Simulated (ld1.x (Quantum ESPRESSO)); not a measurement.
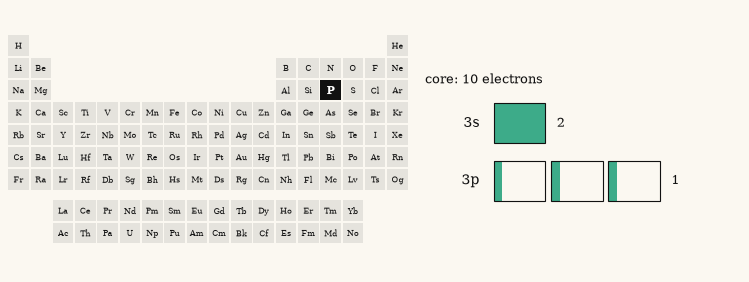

Left, the place of phosphorus in the periodic table; right, the valence shells of the reference configuration: a box for each of the 2l + 1 orbitals, shaded by the share of the shell that is filled, with the electron count at the right.

## Pseudopotential generation for P (part 1 of 2)

- system: phosphorus (P, Z = 15), core [Ne], reference valence 3s2 3p1 (an ion of charge +2), valence charge 5.
- method: TM potential, LDA (PZ), non-relativistic, made with ld1.x (Quantum ESPRESSO) 7.5

Input file:
```
 &input
   title='P', zed=15., rel=0, dft='PZ', iswitch=3,
   config='[Ne] 3s2 3p1 3d-2',
   nld=3, rlderiv=1.70, eminld=-4.0, emaxld=5.0, deld=0.02
 /
 &inputp
   pseudotype=2, tm=.true., lloc=-1, rcloc=0.90,
   nlcc=.false.,
   file_pseudopw='P.UPF', file_wfcaegen='ae.wfc', file_wfcncgen='nc.wfc', file_beta='beta', file_chi='chi'
 /
3
3S  1  0   2.00   0.00  1.24  1.24  0.0
3P  2  1   1.00   0.00  1.15  1.15  0.0
3D  3  2  -2.00  -0.10  1.55  1.55  0.0
 &test
   configts(1)='3s2 3p1'
 /
```

Input of the test run:
```
 &input
   title='P', zed=15., rel=0, dft='PZ', iswitch=2,
   config='[Ne] 3s2 3p1 3d-2'
 /
 &test
   file_pseudo='P.UPF', nconf=10,
   configts(1)='3s2 3p1',
   configts(2)='3s2 3p3',
   configts(3)='3s2 3p2',
   configts(4)='3s2 3p0',
   configts(5)='3s0 3p5',
   configts(6)='3s2 3p3.3',
   configts(7)='3s1 3p4',
   configts(8)='3s1 3p0',
   configts(9)='3s2 3p1', lsdts(9)=1,
   configts(10)='3s2 3p3', lsdts(10)=1
 /
```

Run as:
```bash
ld1.x < P.in > P.out
```

Output:
```
     Program LD1 v.7.5
     --------------------------- All-electron run ----------------------------

     P

     atomic number is 15.00
     dft =PZ   lsd =0 sic =0 latt =0  beta=0.20 tr2=1.0E-14
     Exchange-correlation= PZ
                           (   1   1   0   0   0   0   0)
     mesh =1147 r(mesh) = 101.18493 a.u. xmin = -7.00 dx = 0.01250
     1 Ry =  13.60569312 eV

     n l     nl                  e(Ry)          e(Ha)          e(eV)
     1 0     1S 1( 2.00)      -153.9047       -76.9523     -2093.9795
     2 0     2S 1( 2.00)       -14.3866        -7.1933      -195.7394
     2 1     2P 1( 6.00)       -10.8863        -5.4432      -148.1161
     3 0     3S 1( 2.00)        -2.4932        -1.2466       -33.9214
     3 1     3P 1( 1.00)        -1.7938        -0.8969       -24.4062

     final scf error:  8.0E-15 reached in  16 iterations

     Etot =    -677.741116 Ry,    -338.870558 Ha,   -9221.137637 eV

     Ekin =     676.309392 Ry,     338.154696 Ha,    9201.658044 eV
     Encl =   -1594.410683 Ry,    -797.205341 Ha,  -21693.062463 eV
     Eh   =     282.694853 Ry,     141.347427 Ha,    3846.259422 eV
     Exc  =     -42.334678 Ry,     -21.167339 Ha,    -575.992640 eV

     normalization and overlap integrals

     s(1S/1S) =  1.000000  <r> =   0.1043  <r2> =    0.0146  r(max) =   0.0684
     s(2S/2S) =  1.000000  <r> =   0.5233  <r2> =    0.3264  r(max) =   0.4240
     s(2P/2P) =  1.000000  <r> =   0.4856  <r2> =    0.2960  r(max) =   0.3559
     s(3S/3S) =  1.000000  <r> =   1.7456  <r2> =    3.4971  r(max) =   1.5173
     s(3P/3P) =  1.000000  <r> =   1.9654  <r2> =    4.4883  r(max) =   1.6769

     ------------------------ End of All-electron run ------------------------

     --------------------- Generating NC pseudopotential ---------------------

      Generating local potential from pseudized AE potential:
      Matching radius rcloc =   0.9000

      Local pseudo, rcloc= 0.898 Estimated cut-off energy=    28.91 Ry

      Wfc   3S  rcut= 1.242  Using Troullier-Martins method

      Wfc   3P  rcut= 1.153  Using Troullier-Martins method

      Wfc   3D  rcut= 1.556  Using Troullier-Martins method

     ------------------- End of pseudopotential generation -------------------

     --------------------------- All-electron run ----------------------------

     P

     atomic number is 15.00
     dft =PZ   lsd =0 sic =0 latt =0  beta=0.20 tr2=1.0E-14
     Exchange-correlation= PZ
                           (   1   1   0   0   0   0   0)
     mesh =1147 r(mesh) = 101.18493 a.u. xmin = -7.00 dx = 0.01250
     1 Ry =  13.60569312 eV

     n l     nl                  e(Ry)          e(Ha)          e(eV)
     1 0     1S 1( 2.00)      -153.9047       -76.9523     -2093.9795
     2 0     2S 1( 2.00)       -14.3866        -7.1933      -195.7394
     2 1     2P 1( 6.00)       -10.8863        -5.4432      -148.1161
     3 0     3S 1( 2.00)        -2.4932        -1.2466       -33.9214
     3 1     3P 1( 1.00)        -1.7938        -0.8969       -24.4062

     final scf error:  8.0E-15 reached in  16 iterations

     Etot =    -677.741116 Ry,    -338.870558 Ha,   -9221.137637 eV

     Ekin =     676.309392 Ry,     338.154696 Ha,    9201.658044 eV
     Encl =   -1594.410683 Ry,    -797.205341 Ha,  -21693.062463 eV
     Eh   =     282.694853 Ry,     141.347427 Ha,    3846.259422 eV
     Exc  =     -42.334678 Ry,     -21.167339 Ha,    -575.992640 eV

     normalization and overlap integrals

     s(1S/1S) =  1.000000  <r> =   0.1043  <r2> =    0.0146  r(max) =   0.0684
     s(2S/2S) =  1.000000  <r> =   0.5233  <r2> =    0.3264  r(max) =   0.4240
     s(2P/2P) =  1.000000  <r> =   0.4856  <r2> =    0.2960  r(max) =   0.3559
     s(3S/3S) =  1.000000  <r> =   1.7456  <r2> =    3.4971  r(max) =   1.5173
     s(3P/3P) =  1.000000  <r> =   1.9654  <r2> =    4.4883  r(max) =   1.6769

     ------------------------ End of All-electron run ------------------------

     Computing logarithmic derivative in   1.70868
     Computing logarithmic derivative in   1.70868
     Computing the partial wave expansion
     R is outside the sphere for l=    0 j= 0.00
     R is outside the sphere for l=    1 j= 0.00
     R is outside the sphere for l=    2 j= 0.00

     ---------------------- Testing the pseudopotential ----------------------

     P

     atomic number is 15.00   valence charge is  5.00
     dft =PZ   lsd =0 sic =0 latt =0  beta=0.20 tr2=1.0E-14
     mesh =1147 r(mesh) = 101.18493 xmin = -7.00 dx = 0.01250

     n l     nl             e AE (Ry)        e PS (Ry)    De AE-PS (Ry)
     1 0     3S   1( 2.00)       -2.49318       -2.49318       -0.00000
     2 1     3P   1( 1.00)       -1.79382       -1.79382       -0.00000

     eps = 7.7E-17  iter =  6

     Etot =    -677.741116 Ry,    -338.870558 Ha,   -9221.137637 eV
     Etotps =   -10.687385 Ry,      -5.343693 Ha,    -145.409281 eV

     Ekin =       3.236874 Ry,       1.618437 Ha,      44.039919 eV
     Encl =     -19.669740 Ry,      -9.834870 Ha,    -267.620451 eV
     Ehrt =       4.438334 Ry,       2.219167 Ha,      60.386610 eV
     Ecxc =      -1.746777 Ry,      -0.873388 Ha,     -23.766111 eV
     Epseu=       3.053924 Ry,       1.526962 Ha,      41.550751 eV

     ---------------------- End of pseudopotential test ----------------------
```

Output of the test run (extracts):
```
     ---------------------- Testing the pseudopotential ----------------------

     P

     atomic number is 15.00   valence charge is  5.00
     dft =PZ   lsd =0 sic =0 latt =0  beta=0.20 tr2=1.0E-14
     mesh =1147 r(mesh) = 101.18493 xmin = -7.00 dx = 0.01250

     n l     nl             e AE (Ry)        e PS (Ry)    De AE-PS (Ry)
     1 0     3S   1( 2.00)       -2.49318       -2.49318       -0.00000
     2 1     3P   1( 1.00)       -1.79382       -1.79382       -0.00000

     eps = 3.0E-17  iter =  6

     Etot =    -677.741116 Ry,    -338.870558 Ha,   -9221.137637 eV
     Etotps =   -10.687385 Ry,      -5.343693 Ha,    -145.409282 eV

     Ekin =       3.236874 Ry,       1.618437 Ha,      44.039919 eV
     Encl =     -19.669740 Ry,      -9.834870 Ha,    -267.620451 eV
     Ehrt =       4.438334 Ry,       2.219167 Ha,      60.386610 eV
     Ecxc =      -1.746777 Ry,      -0.873388 Ha,     -23.766111 eV
     Epseu=       3.053924 Ry,       1.526962 Ha,      41.550751 eV

     ---------------------- End of pseudopotential test ----------------------

     ---------------------- Testing the pseudopotential ----------------------

     P

     atomic number is 15.00   valence charge is  5.00
     dft =PZ   lsd =0 sic =0 latt =0  beta=0.20 tr2=1.0E-14
     mesh =1147 r(mesh) = 101.18493 xmin = -7.00 dx = 0.01250

     n l     nl             e AE (Ry)        e PS (Ry)    De AE-PS (Ry)
     1 0     3S   1( 2.00)       -1.02496       -1.33245        0.30749  !
     2 1     3P   1( 3.00)       -0.41257       -0.25712       -0.15545  !

     eps = 9.1E-16  iter = 24

     Etot =    -679.879536 Ry,    -339.939768 Ha,   -9250.232328 eV
     Etotps =    -3.436263 Ry,      -1.718132 Ha,     -46.752744 eV
     dEtot_ae =      -2.138420 Ry
     dEtot_ps =       7.251122 Ry,   Delta E=      -9.389542 Ry

     Ekin =      -3.436263 Ry,      -1.718132 Ha,     -46.752744 eV
     Encl =       0.000000 Ry,       0.000000 Ha,       0.000000 eV
     Ehrt =       0.000000 Ry,       0.000000 Ha,       0.000000 eV
     Ecxc =       0.000000 Ry,       0.000000 Ha,       0.000000 eV

     ---------------------- End of pseudopotential test ----------------------

     ---------------------- Testing the pseudopotential ----------------------

     P

     atomic number is 15.00   valence charge is  5.00
     dft =PZ   lsd =0 sic =0 latt =0  beta=0.20 tr2=1.0E-14
     mesh =1147 r(mesh) = 101.18493 xmin = -7.00 dx = 0.01250

     n l     nl             e AE (Ry)        e PS (Ry)    De AE-PS (Ry)
     1 0     3S   1( 2.00)       -1.70830       -1.70830        0.00000
     2 1     3P   1( 2.00)       -1.05237       -1.37200        0.31963  !

     eps = 1.1E-27  iter =  6

     Etot =    -679.156830 Ry,    -339.578415 Ha,   -9240.399413 eV
     Etotps =    -6.160598 Ry,      -3.080299 Ha,     -83.819212 eV
     dEtot_ae =      -1.415714 Ry
     dEtot_ps =       4.526787 Ry,   Delta E=      -5.942501 Ry

     Ekin =      -6.160598 Ry,      -3.080299 Ha,     -83.819212 eV
     Encl =       0.000000 Ry,       0.000000 Ha,       0.000000 eV
     Ehrt =       0.000000 Ry,       0.000000 Ha,       0.000000 eV
     Ecxc =       0.000000 Ry,       0.000000 Ha,       0.000000 eV

     ---------------------- End of pseudopotential test ----------------------

     ---------------------- Testing the pseudopotential ----------------------

     P

     atomic number is 15.00   valence charge is  5.00
     dft =PZ   lsd =0 sic =0 latt =0  beta=0.20 tr2=1.0E-14
     mesh =1147 r(mesh) = 101.18493 xmin = -7.00 dx = 0.01250

     n l     nl             e AE (Ry)        e PS (Ry)    De AE-PS (Ry)
     1 0     3S   1( 2.00)       -3.35424       -3.35424        0.00000
     2 1     3P   1( 0.00)       -2.61336       -2.61336        0.00000

     eps = 5.8E-29  iter =  3

     Etot =    -675.543139 Ry,    -337.771570 Ha,   -9191.232644 eV
     Etotps =    -6.708484 Ry,      -3.354242 Ha,     -91.273572 eV
     dEtot_ae =       2.197976 Ry
     dEtot_ps =       3.978901 Ry,   Delta E=      -1.780925 Ry

     Ekin =      -6.708484 Ry,      -3.354242 Ha,     -91.273572 eV
     Encl =       0.000000 Ry,       0.000000 Ha,       0.000000 eV
     Ehrt =       0.000000 Ry,       0.000000 Ha,       0.000000 eV
     Ecxc =       0.000000 Ry,       0.000000 Ha,       0.000000 eV

     ---------------------- End of pseudopotential test ----------------------

     ---------------------- Testing the pseudopotential ----------------------

     P

     atomic number is 15.00   valence charge is  5.00
     dft =PZ   lsd =0 sic =0 latt =0  beta=0.20 tr2=1.0E-14
     mesh =1147 r(mesh) = 101.18493 xmin = -7.00 dx = 0.01250

     n l     nl             e AE (Ry)        e PS (Ry)    De AE-PS (Ry)
     1 0     3S   1( 0.00)       -1.12283       -1.12283        0.00000
     2 1     3P   1( 5.00)       -0.48985       -0.49110        0.00125

     eps = 3.4E-15  iter = 11

     Etot =    -678.633411 Ry,    -339.316706 Ha,   -9233.277937 eV
     Etotps =   -11.582603 Ry,      -5.791302 Ha,    -157.589346 eV
     dEtot_ae =      -0.892296 Ry
     dEtot_ps =      -0.895218 Ry,   Delta E=       0.002923 Ry

     Ekin =       6.375577 Ry,       3.187788 Ha,      86.744142 eV
     Encl =     -27.332632 Ry,     -13.666316 Ha,    -371.879406 eV
     Ehrt =       9.970876 Ry,       4.985438 Ha,     135.660679 eV
     Ecxc =      -2.777111 Ry,      -1.388556 Ha,     -37.784521 eV
     Epseu=       2.180687 Ry,       1.090344 Ha,      29.669760 eV

     ---------------------- End of pseudopotential test ----------------------

     ---------------------- Testing the pseudopotential ----------------------

     P

     atomic number is 15.00   valence charge is  5.00
     dft =PZ   lsd =0 sic =0 latt =0  beta=0.20 tr2=1.0E-14
     mesh =1147 r(mesh) = 101.18493 xmin = -7.00 dx = 0.01250

     n l     nl             e AE (Ry)        e PS (Ry)    De AE-PS (Ry)
     1 0     3S   1( 2.00)       -0.84611       -1.09995        0.25383  !
     2 1     3P   1( 3.30)       -0.24608       -0.09153       -0.15455  !

     eps = 1.2E-01  iter =201

     Etot =    -679.977988 Ry,    -339.988994 Ha,   -9251.571829 eV
     Etotps =    -2.501939 Ry,      -1.250970 Ha,     -34.040618 eV
     dEtot_ae =      -2.236872 Ry
     dEtot_ps =       8.185446 Ry,   Delta E=     -10.422318 Ry

     Ekin =      -2.501939 Ry,      -1.250970 Ha,     -34.040618 eV
     Encl =       0.000000 Ry,       0.000000 Ha,       0.000000 eV
     Ehrt =       0.000000 Ry,       0.000000 Ha,       0.000000 eV
     Ecxc =       0.000000 Ry,       0.000000 Ha,       0.000000 eV

     ---------------------- End of pseudopotential test ----------------------

     ---------------------- Testing the pseudopotential ----------------------

     P

     atomic number is 15.00   valence charge is  5.00
     dft =PZ   lsd =0 sic =0 latt =0  beta=0.20 tr2=1.0E-14
     mesh =1147 r(mesh) = 101.18493 xmin = -7.00 dx = 0.01250

     n l     nl             e AE (Ry)        e PS (Ry)    De AE-PS (Ry)
     1 0     3S   1( 1.00)       -1.07608       -1.07608        0.00000
     2 1     3P   1( 4.00)       -0.45283       -1.13511        0.68228  !

     eps = 3.7E-15  iter = 23

     Etot =    -679.261607 Ry,    -339.630804 Ha,   -9241.824978 eV
     Etotps =   -11.854329 Ry,      -5.927164 Ha,    -161.286361 eV
     dEtot_ae =      -1.520492 Ry
     dEtot_ps =      -1.166944 Ry,   Delta E=      -0.353548 Ry

     Ekin =       4.842179 Ry,       2.421090 Ha,      65.881204 eV
     Encl =     -23.485236 Ry,     -11.742618 Ha,    -319.532914 eV
     Ehrt =       6.918907 Ry,       3.459454 Ha,      94.136527 eV
     Ecxc =      -2.241834 Ry,      -1.120917 Ha,     -30.501701 eV
     Epseu=       2.111654 Ry,       1.055827 Ha,      28.730523 eV

     ---------------------- End of pseudopotential test ----------------------
```

(Continued in part 2.) Outcome of the run: generated, with a ghost state.

Cost: the calculation behind this took 2.3 s on one thread (processor not recorded).
